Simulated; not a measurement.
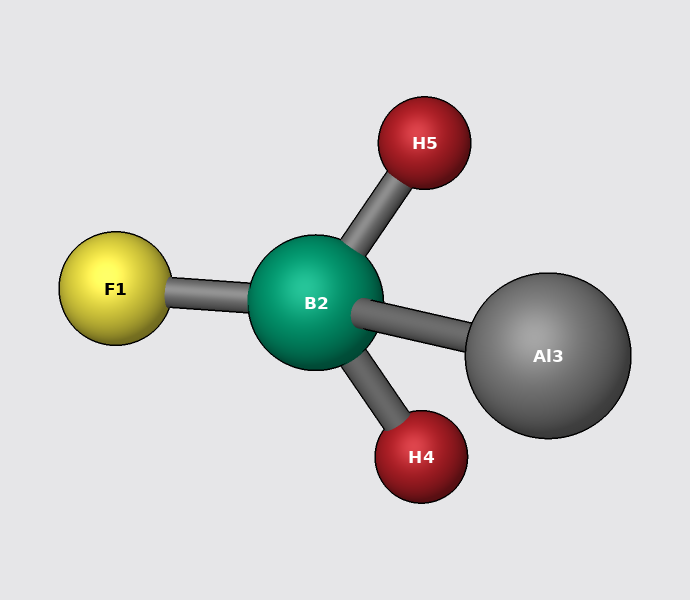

The questions are on Mulliken charges. The species is neutral and a spin doublet. The computed structure is the end point of a PBE0-D4/def2-TZVP optimisation. No frequency run is at hand to confirm it as a minimum. Level of theory: UKS PBE0-D4/def2-TZVP.

**Which atom carries the highest charge (most positive or least negative)?**

B2 (0.09 e).

**And the lowest?**

F1 (−0.24 e).

List the Mulliken charges.

```tsv
atom	value (e)
F1	−0.24
B2	0.09
Al3	0.08
H4	0.03
H5	0.03
```

Mulliken values depend strongly on the basis set and can even reverse the polarity of a bond.

Run time: the PBE0-D4/def2-TZVP run behind this (5 atoms in its input) took 15 s on 2 threads of virtual AMD Turin. The host was shared with other jobs. The program was a development build.
